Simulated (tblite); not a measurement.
**Geometry relaxation of C3H4CuF3**

C3H4CuF3 (Cu(C2H4)(CF3)), SMILES F[C](F)(F)[Cu]1<-[CH2]=[CH2]->1, computed with GFN2-xTB geometry optimisation, gas phase (tblite 0.8.0).

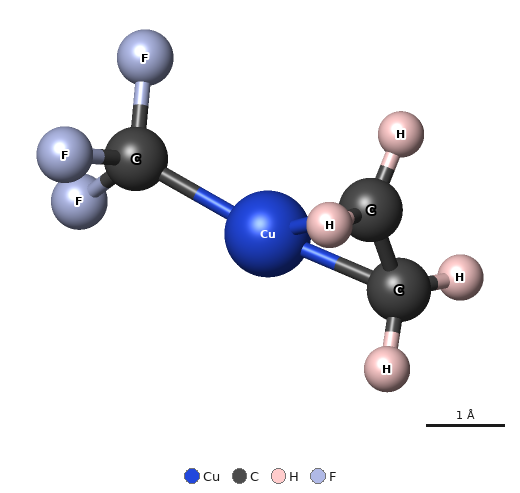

**Figure 1.** The input geometry (ball-and-stick view, seen at a tilt). Sticks mark near contacts. Bond lengths as drawn: C–C 1.38 Å, C–Cu 1.98 to 2.06 Å, C–F 1.37 to 1.39 Å and C–H 1.06 to 1.10 Å.

**The input**
```
{"job": {"xc": "GFN2-xTB", "basis": "xTB", "kind": "relax"}, "charge": 0, "multiplicity": 1}
Cu    -0.435200    -0.320000    -0.195600
C     -0.569800    -0.390000     1.779200
C      0.541500     0.365500     1.480100
H     -1.490200     0.092800     2.090800
H     -0.436500    -1.426600     2.116400
H      1.521200    -0.051300     1.470100
H      0.483300     1.449800     1.458000
C      0.015000     0.010700    -2.121100
F     -0.932300    -0.488800    -3.006500
F      1.176900    -0.563200    -2.580500
F      0.131600     1.323800    -2.516800
```

The first line tells a small driver script what to run in tblite; the rest is the geometry in Å.

Machine: 1 CPU thread, shared host.

Command:
```bash
OMP_NUM_THREADS=1 python <driver script> task.json out
```

**Output**
```
step      E/eV     max force
  0    -721.36823    0.746
  1    -721.37609    0.175
  2    -721.37694    0.083
  3    -721.37728    0.045
  4    -721.37741    0.029
  5    -721.37750    0.017
  6    -721.37753    0.013
  7    -721.37755    0.011
  8    -721.37757    0.011
  9    -721.37758    0.010
 10    -721.37759    0.007
 11    -721.37760    0.007
 12    -721.37760    0.005
 13    -721.37761    0.006
 14    -721.37761    0.006
 15    -721.37761    0.007
 16    -721.37762    0.005
 17    -721.37762    0.005
 18    -721.37762    0.005
 19    -721.37763    0.005
 20    -721.37763    0.006
 21    -721.37763    0.005
 22    -721.37763    0.005
 23    -721.37764    0.005
 24    -721.37764    0.005
 25    -721.37764    0.004
 26    -721.37764    0.004
 27    -721.37764    0.004
 28    -721.37764    0.005
 29    -721.37765    0.005
 30    -721.37765    0.004
 31    -721.37765    0.004
 32    -721.37765    0.004
 33    -721.37765    0.005
 34    -721.37765    0.003
 35    -721.37766    0.002
```

**Trajectory as extended XYZ (Å, eV, eV/Å), 12 frames, from step=0 to step=35**
```
11
Properties=species:S:1:pos:R:3:forces:R:3 step=0 energy=-721.36823
Cu   -0.4352   -0.3200   -0.1956   -0.0340   0.0150   0.0130
C    -0.5698   -0.3900    1.7792    0.2800  -0.3010   0.1410
C     0.5415    0.3655    1.4801   -0.6460   0.3690  -0.0490
H    -1.4902    0.0928    2.0908   -0.0230   0.0230   0.0040
H    -0.4365   -1.4266    2.1164   -0.0760   0.2970  -0.1250
H     1.5212   -0.0513    1.4701    0.4130  -0.1760   0.0340
H     0.4833    1.4498    1.4580    0.0570  -0.2190   0.0100
C     0.0150    0.0107   -2.1211   -0.2080  -0.1200  -0.0320
F    -0.9323   -0.4888   -3.0065   -0.0040   0.0230   0.0750
F     1.1769   -0.5632   -2.5805    0.1910  -0.0230  -0.0460
F     0.1316    1.3238   -2.5168    0.0500   0.1120  -0.0240
11
Properties=species:S:1:pos:R:3:forces:R:3 step=3 energy=-721.37728
Cu   -0.4369   -0.3195   -0.1953   -0.0250   0.0080  -0.0010
C    -0.5664   -0.3932    1.7846    0.0290   0.0040   0.0280
C     0.5334    0.3686    1.4775   -0.0020   0.0380  -0.0240
H    -1.4892    0.0914    2.0902   -0.0210  -0.0040   0.0100
H    -0.4380   -1.4211    2.1134   -0.0080  -0.0050  -0.0120
H     1.5261   -0.0528    1.4714    0.0080   0.0010   0.0150
H     0.4841    1.4470    1.4584    0.0030  -0.0350   0.0010
C     0.0100    0.0073   -2.1233    0.0200  -0.0050  -0.0110
F    -0.9333   -0.4882   -3.0044   -0.0280  -0.0060  -0.0090
F     1.1824   -0.5631   -2.5814    0.0130   0.0190  -0.0020
F     0.1333    1.3262   -2.5171    0.0110  -0.0160   0.0050
11
Properties=species:S:1:pos:R:3:forces:R:3 step=6 energy=-721.37753
Cu   -0.4391   -0.3187   -0.1953   -0.0120   0.0060   0.0000
C    -0.5650   -0.3922    1.7872   -0.0080  -0.0030  -0.0030
C     0.5336    0.3690    1.4757    0.0020  -0.0040   0.0070
H    -1.4900    0.0906    2.0909   -0.0010  -0.0010   0.0110
H    -0.4386   -1.4213    2.1122    0.0020  -0.0050  -0.0030
H     1.5265   -0.0524    1.4727    0.0070   0.0000   0.0030
H     0.4843    1.4461    1.4585    0.0020   0.0110  -0.0050
C     0.0106    0.0064   -2.1243    0.0010  -0.0030   0.0040
F    -0.9352   -0.4885   -3.0047    0.0080   0.0000  -0.0030
F     1.1839   -0.5617   -2.5819   -0.0030   0.0020  -0.0100
F     0.1344    1.3253   -2.5168    0.0020  -0.0050   0.0000
11
Properties=species:S:1:pos:R:3:forces:R:3 step=9 energy=-721.37758
Cu   -0.4413   -0.3176   -0.1953   -0.0010   0.0030   0.0010
C    -0.5653   -0.3922    1.7874    0.0010   0.0010  -0.0020
C     0.5338    0.3690    1.4761   -0.0020   0.0010   0.0050
H    -1.4903    0.0903    2.0926    0.0070  -0.0030   0.0060
H    -0.4385   -1.4219    2.1114    0.0010   0.0050  -0.0040
H     1.5272   -0.0521    1.4735   -0.0090   0.0030   0.0000
H     0.4847    1.4467    1.4578    0.0010  -0.0070  -0.0010
C     0.0110    0.0058   -2.1243   -0.0030  -0.0010  -0.0070
F    -0.9347   -0.4886   -3.0052    0.0040  -0.0020   0.0000
F     1.1840   -0.5612   -2.5833    0.0030  -0.0070  -0.0020
F     0.1349    1.3245   -2.5167   -0.0020   0.0070   0.0020
11
Properties=species:S:1:pos:R:3:forces:R:3 step=12 energy=-721.37760
Cu   -0.4423   -0.3168   -0.1952    0.0030   0.0010  -0.0030
C    -0.5655   -0.3921    1.7873    0.0000   0.0000   0.0030
C     0.5336    0.3691    1.4768   -0.0020   0.0010  -0.0030
H    -1.4899    0.0900    2.0941   -0.0010   0.0020   0.0050
H    -0.4384   -1.4218    2.1107    0.0010  -0.0020  -0.0010
H     1.5268   -0.0518    1.4738   -0.0010  -0.0030  -0.0010
H     0.4849    1.4465    1.4575   -0.0020   0.0020   0.0030
C     0.0111    0.0055   -2.1247    0.0020   0.0010  -0.0010
F    -0.9341   -0.4889   -3.0057   -0.0010  -0.0010  -0.0040
F     1.1842   -0.5616   -2.5841   -0.0010  -0.0010   0.0020
F     0.1348    1.3247   -2.5164   -0.0010  -0.0010   0.0000
11
Properties=species:S:1:pos:R:3:forces:R:3 step=15 energy=-721.37761
Cu   -0.4422   -0.3162   -0.1956    0.0000  -0.0010   0.0010
C    -0.5655   -0.3920    1.7877   -0.0020   0.0000   0.0000
C     0.5333    0.3692    1.4766    0.0020  -0.0010   0.0000
H    -1.4896    0.0900    2.0956    0.0000   0.0000   0.0020
H    -0.4381   -1.4219    2.1101    0.0000  -0.0010  -0.0010
H     1.5264   -0.0521    1.4737    0.0010  -0.0010  -0.0030
H     0.4848    1.4466    1.4579   -0.0010   0.0030   0.0030
C     0.0113    0.0054   -2.1252   -0.0060  -0.0030   0.0010
F    -0.9340   -0.4892   -3.0065    0.0040   0.0030   0.0000
F     1.1843   -0.5620   -2.5840    0.0010   0.0030   0.0000
F     0.1347    1.3247   -2.5163    0.0020  -0.0030  -0.0040
11
Properties=species:S:1:pos:R:3:forces:R:3 step=19 energy=-721.37763
Cu   -0.4423   -0.3157   -0.1956   -0.0040  -0.0010   0.0000
C    -0.5657   -0.3917    1.7880    0.0020   0.0000   0.0000
C     0.5331    0.3695    1.4767   -0.0010   0.0010   0.0030
H    -1.4893    0.0900    2.0977    0.0010  -0.0010  -0.0010
H    -0.4379   -1.4220    2.1093   -0.0010   0.0010   0.0000
H     1.5260   -0.0524    1.4728    0.0000   0.0020  -0.0040
H     0.4846    1.4471    1.4592    0.0010  -0.0020   0.0030
C     0.0108    0.0049   -2.1256    0.0040   0.0030  -0.0010
F    -0.9333   -0.4891   -3.0077   -0.0030  -0.0030  -0.0020
F     1.1844   -0.5621   -2.5838    0.0000  -0.0010   0.0020
F     0.1350    1.3242   -2.5169    0.0000   0.0010  -0.0010
11
Properties=species:S:1:pos:R:3:forces:R:3 step=22 energy=-721.37763
Cu   -0.4429   -0.3155   -0.1954   -0.0030   0.0020  -0.0040
C    -0.5657   -0.3916    1.7883   -0.0010  -0.0010   0.0020
C     0.5330    0.3698    1.4773    0.0010  -0.0010  -0.0020
H    -1.4890    0.0899    2.0990   -0.0010   0.0010  -0.0010
H    -0.4379   -1.4221    2.1086    0.0000  -0.0040   0.0010
H     1.5257   -0.0522    1.4712    0.0030   0.0010  -0.0010
H     0.4846    1.4472    1.4608    0.0010   0.0030   0.0020
C     0.0108    0.0048   -2.1260   -0.0010   0.0010   0.0000
F    -0.9331   -0.4893   -3.0088    0.0020  -0.0010   0.0030
F     1.1846   -0.5623   -2.5833    0.0000  -0.0030   0.0020
F     0.1354    1.3239   -2.5177    0.0000   0.0020   0.0000
11
Properties=species:S:1:pos:R:3:forces:R:3 step=25 energy=-721.37764
Cu   -0.4438   -0.3151   -0.1958    0.0000   0.0040   0.0010
C    -0.5656   -0.3916    1.7887    0.0000   0.0000  -0.0020
C     0.5329    0.3700    1.4774    0.0000  -0.0010  -0.0020
H    -1.4889    0.0898    2.1000    0.0020  -0.0010  -0.0010
H    -0.4380   -1.4225    2.1081    0.0000   0.0000  -0.0010
H     1.5257   -0.0519    1.4699   -0.0010   0.0010   0.0000
H     0.4847    1.4476    1.4621   -0.0010  -0.0010   0.0000
C     0.0107    0.0049   -2.1263   -0.0020  -0.0010   0.0020
F    -0.9327   -0.4896   -3.0093    0.0020   0.0000   0.0010
F     1.1847   -0.5628   -2.5827   -0.0010   0.0000   0.0010
F     0.1356    1.3240   -2.5182    0.0000  -0.0010  -0.0010
11
Properties=species:S:1:pos:R:3:forces:R:3 step=28 energy=-721.37764
Cu   -0.4445   -0.3141   -0.1958    0.0000   0.0010   0.0030
C    -0.5656   -0.3918    1.7885    0.0010   0.0000  -0.0020
C     0.5328    0.3700    1.4770    0.0000   0.0000   0.0010
H    -1.4885    0.0898    2.1005    0.0010  -0.0010   0.0000
H    -0.4380   -1.4229    2.1075    0.0010   0.0010  -0.0020
H     1.5258   -0.0516    1.4691    0.0000  -0.0010   0.0000
H     0.4847    1.4476    1.4631   -0.0010  -0.0020  -0.0020
C     0.0105    0.0049   -2.1261    0.0030   0.0020   0.0000
F    -0.9322   -0.4899   -3.0093   -0.0050  -0.0020  -0.0010
F     1.1846   -0.5631   -2.5819    0.0010   0.0000   0.0030
F     0.1358    1.3238   -2.5187    0.0000   0.0000   0.0000
11
Properties=species:S:1:pos:R:3:forces:R:3 step=31 energy=-721.37765
Cu   -0.4453   -0.3127   -0.1956    0.0000  -0.0010  -0.0020
C    -0.5654   -0.3919    1.7882   -0.0010   0.0010   0.0010
C     0.5328    0.3700    1.4768    0.0010   0.0000   0.0020
H    -1.4880    0.0895    2.1012   -0.0020   0.0000   0.0010
H    -0.4379   -1.4232    2.1064    0.0010  -0.0010  -0.0020
H     1.5257   -0.0514    1.4680    0.0010  -0.0020   0.0000
H     0.4844    1.4476    1.4642    0.0000   0.0020  -0.0030
C     0.0104    0.0051   -2.1259   -0.0020   0.0000   0.0000
F    -0.9320   -0.4903   -3.0094    0.0000   0.0000   0.0030
F     1.1847   -0.5636   -2.5804    0.0010   0.0000   0.0020
F     0.1361    1.3235   -2.5194    0.0000   0.0010  -0.0010
11
Properties=species:S:1:pos:R:3:forces:R:3 step=35 energy=-721.37766
Cu   -0.4462   -0.3115   -0.1957    0.0000  -0.0010   0.0010
C    -0.5654   -0.3919    1.7880    0.0010   0.0000   0.0010
C     0.5329    0.3702    1.4769   -0.0010   0.0000  -0.0010
H    -1.4878    0.0893    2.1020    0.0000  -0.0010   0.0000
H    -0.4376   -1.4236    2.1047    0.0000   0.0000  -0.0010
H     1.5258   -0.0515    1.4670   -0.0020   0.0010   0.0010
H     0.4842    1.4478    1.4646    0.0020  -0.0010   0.0000
C     0.0101    0.0055   -2.1256    0.0010   0.0010   0.0010
F    -0.9319   -0.4908   -3.0090    0.0010   0.0000   0.0000
F     1.1848   -0.5640   -2.5785   -0.0020   0.0000   0.0000
F     0.1365    1.3234   -2.5204    0.0000   0.0000  -0.0020
```

**Results in brief**

```tsv
quantity	value
outcome	converged
total energy	−721.3777 eV
peak memory	0.17 GiB
```

The GFN2-xTB geometry optimisation behind this (11 atoms in its input) took 0.28 s of wall time on one thread of Arm Neoverse N1. The machine was shared with other jobs, which can slow a run.
